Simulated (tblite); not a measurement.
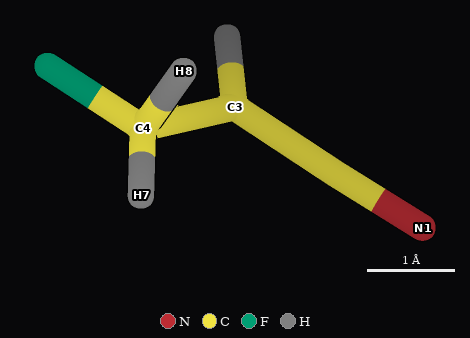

**Figure 1.** The starting structure (stick view, seen at a tilt; atoms are numbered from 1 in the order of the input). Bond lengths as drawn: C–C 1.34 to 1.39 Å, C–F 1.31 Å, C–H 1.10 to 1.13 Å and C–N 1.19 Å.

# Geometry relaxation of C3H3FN (charge −1) (part 1 of 2)

- system: C3H3FN, charge −1
- method: GFN2-xTB geometry optimisation, gas phase (tblite 0.8.0)

Input:
```
{"job": {"kind": "relax", "xc": "GFN2-xTB", "basis": "xTB"}, "charge": -1, "multiplicity": 1}
N      2.549600    -0.352300    -0.018400
C      1.423300     0.031300    -0.020700
C      0.109700     0.484600     0.020600
C     -0.939900    -0.344800    -0.050400
F     -2.185600     0.071600    -0.009700
H     -0.093200     1.569200     0.057800
H     -0.853500    -1.443200    -0.090800
H     -0.881400    -0.465200     1.070900
```

The first line tells a small driver script what to run in tblite; the rest is the geometry in Å.

Run on 1 CPU thread, shared host.

Command:
```bash
OMP_NUM_THREADS=1 python <driver script> task.json out
```

Log:
```
step      E/eV     max force
  0    -425.36349   11.248
  1    -426.76267    5.518
  2    -427.03838   10.434
  3    -427.65211    2.738
  4    -427.85972    1.424
  5    -428.01284    0.936
  6    -428.07997    0.663
  7    -428.09650    0.363
  8    -428.10525    0.236
  9    -428.10835    0.203
 10    -428.11359    0.247
 11    -428.11733    0.219
 12    -428.12005    0.149
 13    -428.12181    0.158
 14    -428.12454    0.187
 15    -428.12920    0.321
 16    -428.13644    0.402
 17    -428.14555    0.381
 18    -428.15686    0.270
 19    -428.17090    0.329
 20    -428.20096    1.435
 21    -428.20305    2.798
 22    -428.37043    0.894
 23    -428.44188    1.139
 24    -428.47213    1.413
 25    -428.50116    0.745
 26    -428.52265    0.396
 27    -428.53456    0.411
 28    -428.54323    0.351
 29    -428.54838    0.179
 30    -428.55161    0.123
 31    -428.55370    0.123
 32    -428.55517    0.107
 33    -428.55612    0.085
 34    -428.55694    0.099
 35    -428.55762    0.064
 36    -428.55796    0.052
 37    -428.55809    0.046
 38    -428.55818    0.045
 39    -428.55829    0.044
 40    -428.55838    0.034
 41    -428.55844    0.019
 42    -428.55848    0.020
 43    -428.55851    0.022
 44    -428.55855    0.024
 45    -428.55859    0.021
 46    -428.55861    0.022
 47    -428.55863    0.020
 48    -428.55866    0.016
 49    -428.55868    0.016
 50    -428.55870    0.007
```

Trajectory as extended XYZ (Å, eV, eV/Å), 51 frames, from step=0 to step=50:
```
8
Properties=species:S:1:pos:R:3:forces:R:3 step=0 energy=-425.36349
N     2.5496   -0.3523   -0.0184   -0.8820   0.2670   0.0790
C     1.4233    0.0313   -0.0207   -1.2490   0.7370  -0.2550
C     0.1097    0.4846    0.0206    9.1580   5.6020  -3.3580
C    -0.9399   -0.3448   -0.0504   -2.1550  -5.8470   5.8240
F    -2.1856    0.0716   -0.0097   -3.6750   1.2890  -2.2440
H    -0.0932    1.5692    0.0578    0.2940  -0.4940   0.0390
H    -0.8535   -1.4432   -0.0908   -0.0930  -0.0180  -2.4930
H    -0.8814   -0.4652    1.0709   -1.3990  -1.5350   2.4100
8
Properties=species:S:1:pos:R:3:forces:R:3 step=1 energy=-426.76267
N     2.5370   -0.3485   -0.0172   -1.4160   0.2700  -0.0170
C     1.4054    0.0418   -0.0244    5.3480  -1.3570  -0.0310
C     0.2405    0.5647   -0.0274   -4.2550   0.0350  -1.8080
C    -0.9707   -0.4284    0.0328    1.6370   2.3680   3.4050
F    -2.2381    0.0900   -0.0418   -0.9180   0.1230  -1.5120
H    -0.0890    1.5621    0.0583    0.1750   0.9130   0.1270
H    -0.8548   -1.4434   -0.1264   -0.0900  -1.8150  -2.2180
H    -0.9013   -0.4871    1.1053   -0.4820  -0.5370   2.0530
8
Properties=species:S:1:pos:R:3:forces:R:3 step=2 energy=-427.03838
N     2.5141   -0.3437   -0.0171    8.8750  -3.4020   0.0490
C     1.4707    0.0272   -0.0259   -9.5060   4.3020  -0.0830
C     0.2263    0.5910   -0.0669   -0.2300  -2.9660  -1.5300
C    -0.9589   -0.4239    0.1050    1.0890   1.5490   0.7900
F    -2.2672    0.0976   -0.0722    0.4410  -0.3790  -0.8500
H    -0.0853    1.5719    0.0602    0.1010   1.4030   0.3000
H    -0.8564   -1.4676   -0.1674   -0.1440   0.0050  -1.4130
H    -0.9142   -0.5013    1.1437   -0.6260  -0.5130   2.7370
8
Properties=species:S:1:pos:R:3:forces:R:3 step=3 energy=-427.65211
N     2.5725   -0.3701   -0.0166   -1.9230   0.6390  -0.0520
C     1.4545    0.0498   -0.0279    0.9200   0.1970  -0.0810
C     0.1940    0.5822   -0.1166    0.2050  -1.7930  -0.8060
C    -0.9330   -0.3954    0.1780   -0.0650  -0.3570  -1.5800
F    -2.2876    0.0999   -0.1081    1.3360  -0.5410  -0.1120
H    -0.0810    1.5959    0.0648    0.2910   0.4750   0.1790
H    -0.8593   -1.4929   -0.2191   -0.0620   1.7920  -0.1620
H    -0.9310   -0.5183    1.2048   -0.7010  -0.4110   2.6150
8
Properties=species:S:1:pos:R:3:forces:R:3 step=4 energy=-427.85972
N     2.5624   -0.3680   -0.0172   -1.1940   0.4540  -0.0430
C     1.4554    0.0595   -0.0293    0.6840  -0.0110  -0.0680
C     0.1927    0.5540   -0.1348   -0.3120  -0.0810  -0.6530
C    -0.9297   -0.3953    0.1660   -0.1790  -0.5550   0.3920
F    -2.2716    0.0925   -0.1147    1.1770  -0.4280  -0.1540
H    -0.0765    1.6065    0.0681    0.4920  -0.5670  -0.0190
H    -0.8606   -1.4717   -0.2287   -0.0320   1.4150  -0.1610
H    -0.9431   -0.5264    1.2500   -0.6360  -0.2260   0.7070
8
Properties=species:S:1:pos:R:3:forces:R:3 step=5 energy=-428.01284
N     2.5497   -0.3647   -0.0183   -0.2260   0.1610  -0.0360
C     1.4577    0.0720   -0.0320   -0.2730   0.0830  -0.0800
C     0.1831    0.5374   -0.1681   -0.2770   0.3530  -0.2510
C    -0.9279   -0.4037    0.1842   -0.0390  -0.0700   0.6930
F    -2.2420    0.0800   -0.1283    0.7700  -0.2580  -0.0600
H    -0.0625    1.6033    0.0701    0.4260  -0.8270  -0.1070
H    -0.8625   -1.4344   -0.2470    0.0620   0.6970  -0.0470
H    -0.9665   -0.5387    1.2987   -0.4430  -0.1390  -0.1120
8
Properties=species:S:1:pos:R:3:forces:R:3 step=6 energy=-428.07997
N     2.5380   -0.3598   -0.0198    0.1330   0.0650  -0.0320
C     1.4526    0.0825   -0.0355   -0.5340   0.0100  -0.1010
C     0.1715    0.5294   -0.1951   -0.1050   0.2980   0.0850
C    -0.9256   -0.4068    0.2063    0.1550   0.2420   0.5970
F    -2.2090    0.0671   -0.1389    0.1550   0.0070  -0.0170
H    -0.0456    1.5877    0.0697    0.2500  -0.5720  -0.1090
H    -0.8623   -1.3987   -0.2609    0.1850   0.0210   0.0170
H    -0.9906   -0.5503    1.3334   -0.2390  -0.0720  -0.4400
8
Properties=species:S:1:pos:R:3:forces:R:3 step=7 energy=-428.09650
N     2.5335   -0.3563   -0.0206    0.0590   0.0900  -0.0360
C     1.4465    0.0839   -0.0379   -0.2760  -0.0840  -0.0940
C     0.1680    0.5302   -0.1994   -0.0860   0.0840   0.1260
C    -0.9225   -0.4035    0.2174    0.1330   0.1120   0.2890
F    -2.1993    0.0644   -0.1413   -0.0300   0.0910  -0.0060
H    -0.0383    1.5767    0.0681    0.1540  -0.2240  -0.0500
H    -0.8591   -1.3901   -0.2634    0.2180  -0.0240   0.0880
H    -0.9997   -0.5542    1.3364   -0.1720  -0.0440  -0.3170
8
Properties=species:S:1:pos:R:3:forces:R:3 step=8 energy=-428.10525
N     2.5300   -0.3515   -0.0219   -0.0080   0.0930  -0.0440
C     1.4394    0.0816   -0.0410    0.0080  -0.1380  -0.0770
C     0.1653    0.5312   -0.1969   -0.0680  -0.1270   0.0650
C    -0.9189   -0.4004    0.2246    0.0190   0.0090  -0.0030
F    -2.1951    0.0652   -0.1412   -0.0990   0.1050  -0.0220
H    -0.0319    1.5672    0.0664    0.0700   0.1280   0.0280
H    -0.8526   -1.3858   -0.2605    0.2150  -0.0320   0.0930
H    -1.0070   -0.5564    1.3298   -0.1370  -0.0390  -0.0390
8
Properties=species:S:1:pos:R:3:forces:R:3 step=9 energy=-428.10835
N     2.5294   -0.3487   -0.0230   -0.0040   0.0770  -0.0500
C     1.4366    0.0787   -0.0433    0.0690  -0.1270  -0.0680
C     0.1637    0.5299   -0.1946   -0.0400  -0.0940   0.0440
C    -0.9178   -0.3994    0.2268   -0.0610  -0.0300  -0.1020
F    -2.1956    0.0673   -0.1413   -0.0740   0.0730  -0.0290
H    -0.0289    1.5662    0.0663    0.0570   0.1560   0.0380
H    -0.8471   -1.3853   -0.2579    0.1850  -0.0200   0.0820
H    -1.0113   -0.5576    1.3264   -0.1320  -0.0360   0.0850
8
Properties=species:S:1:pos:R:3:forces:R:3 step=10 energy=-428.11359
N     2.5295   -0.3423   -0.0263    0.0160   0.0350  -0.0650
C     1.4319    0.0712   -0.0489    0.0980  -0.0670  -0.0490
C     0.1600    0.5266   -0.1900    0.0520   0.0120   0.0260
C    -0.9177   -0.3983    0.2291   -0.1610  -0.0470  -0.1560
F    -2.1973    0.0721   -0.1426   -0.0310  -0.0060  -0.0540
H    -0.0217    1.5669    0.0668    0.0450   0.1170   0.0420
H    -0.8330   -1.3844   -0.2516    0.0990  -0.0250   0.0400
H    -1.0226   -0.5606    1.3228   -0.1180  -0.0190   0.2160
8
Properties=species:S:1:pos:R:3:forces:R:3 step=11 energy=-428.11733
N     2.5308   -0.3368   -0.0302    0.0340  -0.0020  -0.0800
C     1.4290    0.0644   -0.0546    0.0750   0.0020  -0.0290
C     0.1574    0.5244   -0.1867    0.0970   0.0730   0.0460
C    -0.9201   -0.3977    0.2306   -0.1570  -0.0410  -0.1190
F    -2.1992    0.0759   -0.1454   -0.0020  -0.0750  -0.0720
H    -0.0144    1.5691    0.0680    0.0400   0.0440   0.0380
H    -0.8195   -1.3842   -0.2467    0.0110  -0.0130   0.0220
H    -1.0348   -0.5639    1.3244   -0.0980   0.0120   0.1950
8
Properties=species:S:1:pos:R:3:forces:R:3 step=12 energy=-428.12005
N     2.5327   -0.3323   -0.0351    0.0470  -0.0320  -0.0930
C     1.4277    0.0591   -0.0599    0.0360   0.0600  -0.0080
C     0.1564    0.5237   -0.1836    0.0830   0.0630   0.0810
C    -0.9241   -0.3976    0.2315   -0.0690  -0.0060  -0.0230
F    -2.2008    0.0774   -0.1496    0.0060  -0.1190  -0.0890
H    -0.0074    1.5715    0.0697    0.0330  -0.0110   0.0360
H    -0.8082   -1.3841   -0.2428   -0.0620  -0.0020   0.0170
H    -1.0473   -0.5665    1.3293   -0.0720   0.0460   0.0780
8
Properties=species:S:1:pos:R:3:forces:R:3 step=13 energy=-428.12181
N     2.5346   -0.3304   -0.0397    0.0480  -0.0410  -0.0990
C     1.4282    0.0572   -0.0630    0.0130   0.0780   0.0050
C     0.1569    0.5240   -0.1807    0.0390   0.0250   0.1050
C    -0.9272   -0.3975    0.2321    0.0190   0.0180   0.0490
F    -2.2017    0.0760   -0.1540    0.0010  -0.1250  -0.0960
H    -0.0027    1.5731    0.0714    0.0250  -0.0290   0.0370
H    -0.8031   -1.3841   -0.2406   -0.0910   0.0070   0.0250
H    -1.0558   -0.5672    1.3339   -0.0540   0.0660  -0.0270
8
Properties=species:S:1:pos:R:3:forces:R:3 step=14 energy=-428.12454
N     2.5377   -0.3286   -0.0484    0.0290  -0.0390  -0.1040
C     1.4301    0.0563   -0.0673   -0.0010   0.0750   0.0200
C     0.1584    0.5248   -0.1741   -0.0240  -0.0320   0.1240
C    -0.9312   -0.3971    0.2335    0.1270   0.0400   0.1320
F    -2.2031    0.0711   -0.1624   -0.0060  -0.1100  -0.1020
H     0.0041    1.5751    0.0748    0.0090  -0.0360   0.0440
H    -0.7982   -1.3839   -0.2368   -0.1040   0.0140   0.0400
H    -1.0688   -0.5666    1.3400   -0.0300   0.0890  -0.1540
8
Properties=species:S:1:pos:R:3:forces:R:3 step=15 energy=-428.12920
N     2.5433   -0.3261   -0.0660   -0.0170  -0.0240  -0.1080
C     1.4341    0.0558   -0.0741   -0.0080   0.0460   0.0350
C     0.1614    0.5256   -0.1594   -0.0930  -0.0980   0.1290
C    -0.9362   -0.3959    0.2370    0.2370   0.0530   0.2100
F    -2.2057    0.0602   -0.1788   -0.0020  -0.0710  -0.1060
H     0.0159    1.5781    0.0819   -0.0230  -0.0370   0.0610
H    -0.7920   -1.3833   -0.2288   -0.0960   0.0170   0.0620
H    -1.0918   -0.5632    1.3476    0.0020   0.1140  -0.2830
8
Properties=species:S:1:pos:R:3:forces:R:3 step=16 energy=-428.13644
N     2.5519   -0.3222   -0.0973   -0.1020   0.0060  -0.1040
C     1.4403    0.0556   -0.0847   -0.0100  -0.0090   0.0410
C     0.1662    0.5259   -0.1314   -0.1360  -0.1520   0.1050
C    -0.9417   -0.3936    0.2440    0.3040   0.0530   0.2570
F    -2.2096    0.0407   -0.2074    0.0340  -0.0040  -0.1060
H     0.0346    1.5822    0.0948   -0.0760  -0.0360   0.0910
H    -0.7833   -1.3824   -0.2133   -0.0560   0.0040   0.0870
H    -1.1293   -0.5550    1.3547    0.0430   0.1370  -0.3720
8
Properties=species:S:1:pos:R:3:forces:R:3 step=17 energy=-428.14555
N     2.5605   -0.3173   -0.1379   -0.1970   0.0390  -0.0860
C     1.4468    0.0552   -0.0970   -0.0060  -0.0690   0.0220
C     0.1718    0.5248   -0.0936   -0.1230  -0.1590   0.0540
C    -0.9452   -0.3906    0.2537    0.2840   0.0350   0.2330
F    -2.2129    0.0164   -0.2436    0.0920   0.0740  -0.1070
H     0.0556    1.5858    0.1124   -0.1340  -0.0380   0.1260
H    -0.7737   -1.3813   -0.1912    0.0110  -0.0310   0.1010
H    -1.1738   -0.5418    1.3564    0.0720   0.1490  -0.3430
8
Properties=species:S:1:pos:R:3:forces:R:3 step=18 energy=-428.15686
N     2.5666   -0.3109   -0.1853   -0.2590   0.0530  -0.0550
C     1.4512    0.0533   -0.1106    0.0030  -0.1080  -0.0270
C     0.1780    0.5216   -0.0479   -0.0600  -0.1060  -0.0080
C    -0.9453   -0.3870    0.2658    0.2000  -0.0080   0.1180
F    -2.2136   -0.0094   -0.2850    0.1440   0.1470  -0.1250
H     0.0764    1.5874    0.1346   -0.1860  -0.0450   0.1620
H    -0.7620   -1.3806   -0.1622    0.0880  -0.0820   0.0980
H    -1.2221   -0.5232    1.3500    0.0700   0.1500  -0.1620
8
Properties=species:S:1:pos:R:3:forces:R:3 step=19 energy=-428.17090
N     2.5700   -0.3008   -0.2461   -0.3250   0.0460  -0.0140
C     1.4529    0.0476   -0.1300    0.0060  -0.0900  -0.1000
C     0.1850    0.5158    0.0105    0.0650  -0.0440  -0.0560
C    -0.9427   -0.3828    0.2821    0.1280  -0.0690  -0.0250
F    -2.2106   -0.0376   -0.3392    0.1800   0.1880  -0.1690
H     0.1001    1.5873    0.1657   -0.2300  -0.0710   0.1980
H    -0.7419   -1.3810   -0.1219    0.1290  -0.1180   0.1020
H    -1.2836   -0.4975    1.3383    0.0490   0.1570   0.0640
8
Properties=species:S:1:pos:R:3:forces:R:3 step=20 energy=-428.20096
N     2.5756   -0.2705   -0.4238   -1.3840   0.2460   0.2900
C     1.4557    0.0313   -0.1909    0.2690   0.0440  -0.2350
C     0.2076    0.4987    0.1782    0.6580  -0.3400  -0.3080
C    -0.9338   -0.3726    0.3292    0.3310  -0.0980   0.3500
F    -2.1976   -0.1167   -0.5027    0.1410   0.2160  -0.3450
H     0.1672    1.5846    0.2604   -0.3250  -0.2260   0.2730
H    -0.6792   -1.3830   -0.0033    0.0100  -0.0780   0.1840
H    -1.4665   -0.4207    1.3121    0.2990   0.2350  -0.2090
8
Properties=species:S:1:pos:R:3:forces:R:3 step=21 energy=-428.20305
N     2.5537   -0.2438   -0.6055   -2.6280   0.4780   0.8340
C     1.4498    0.0229   -0.2495    0.8660   0.1640  -0.0930
C     0.2400    0.4724    0.3520    1.1620  -0.5470  -1.2560
C    -0.9006   -0.3642    0.3849    0.0390  -0.0510   1.1860
F    -2.1642   -0.1952   -0.6790    0.0600   0.1920  -0.5300
H     0.2101    1.5658    0.3714   -0.2820  -0.2970   0.3630
H    -0.6299   -1.3875    0.1281   -0.1920  -0.0980   0.1850
H    -1.6299   -0.3194    1.2570    0.9740   0.1590  -0.6890
8
Properties=species:S:1:pos:R:3:forces:R:3 step=22 energy=-428.37043
N     2.4950   -0.2533   -0.5928    0.3480  -0.2160  -0.1450
C     1.4276    0.0361   -0.2381   -0.2490   0.3080   0.0290
C     0.2527    0.4552    0.3412    0.4760   0.4500  -0.5710
C    -0.8502   -0.3701    0.3978   -0.4250  -0.5080   0.4480
F    -2.1196   -0.1769   -0.6869   -0.2540   0.2000  -0.8340
H     0.1478    1.5319    0.3972   -0.0190   0.0910   0.3870
H    -0.6584   -1.3957    0.1429    0.1710  -0.5250   0.0840
H    -1.5658   -0.2760    1.1980   -0.0470   0.2010   0.6020
8
Properties=species:S:1:pos:R:3:forces:R:3 step=23 energy=-428.44188
N     2.4693   -0.2505   -0.6905   -0.2300   0.0120   0.0480
C     1.4295    0.0486   -0.2614    0.1580   0.0960   0.1280
C     0.2825    0.4411    0.4118    0.2080   0.5140  -0.8300
C    -0.8205   -0.3716    0.4547   -0.8460  -0.5990   0.4720
F    -2.0976   -0.2203   -0.8076    0.0110   0.1380  -0.4500
H     0.1511    1.5200    0.4730    0.1340  -0.0400   0.3870
H    -0.6523   -1.4104    0.2067    0.0240  -0.1820   0.2330
H    -1.6329   -0.2058    1.1725    0.5410   0.0610   0.0110
8
Properties=species:S:1:pos:R:3:forces:R:3 step=24 energy=-428.47213
N     2.4715   -0.2636   -0.6884   -0.2000   0.0820   0.1170
C     1.4429    0.0651   -0.2509    0.4880  -0.2040  -0.3040
C     0.2920    0.4528    0.3798   -1.4080  -0.0590  -0.1000
C    -0.8292   -0.3839    0.4777    0.7680  -0.0560  -0.4990
F    -2.1067   -0.2220   -0.8301    0.0710   0.1180  -0.1630
H     0.1423    1.5285    0.4845    0.1800  -0.1590   0.3020
H    -0.6716   -1.4254    0.1940    0.0200   0.1590   0.4230
H    -1.6119   -0.2004    1.1927    0.0800   0.1200   0.2230
8
Properties=species:S:1:pos:R:3:forces:R:3 step=25 energy=-428.50116
N     2.4588   -0.2610   -0.7041    0.0840   0.0070  -0.0170
C     1.4373    0.0670   -0.2591    0.0910  -0.0920  -0.0720
C     0.2829    0.4479    0.3821   -0.7120   0.1040  -0.1920
C    -0.8134   -0.3895    0.4918    0.0100   0.0160  -0.2660
F    -2.0931   -0.2234   -0.8589    0.0630   0.0700  -0.1130
H     0.1431    1.5183    0.5070    0.1450  -0.0380   0.2910
H    -0.6665   -1.4236    0.2133    0.0340  -0.0980   0.3340
H    -1.6201   -0.1844    1.1873    0.2830   0.0300   0.0360
8
Properties=species:S:1:pos:R:3:forces:R:3 step=26 energy=-428.52265
N     2.4534   -0.2611   -0.7054    0.2010  -0.0300  -0.0630
C     1.4327    0.0667   -0.2628   -0.2530   0.0520   0.0780
C     0.2645    0.4495    0.3686    0.1230   0.1060  -0.2880
C    -0.8062   -0.3963    0.4942   -0.3200  -0.0100  -0.2330
F    -2.0873   -0.2147   -0.8741    0.0300   0.0080  -0.0840
H     0.1421    1.5131    0.5252    0.0790   0.0690   0.2520
H    -0.6629   -1.4295    0.2291    0.0390  -0.1990   0.2340
H    -1.6071   -0.1765    1.1844    0.1020   0.0050   0.1040
```

Timing: the GFN2-xTB geometry optimisation behind this (8 atoms in its input) took 0.35 s of wall time on one thread of Arm Neoverse V1. The machine was shared with other jobs.
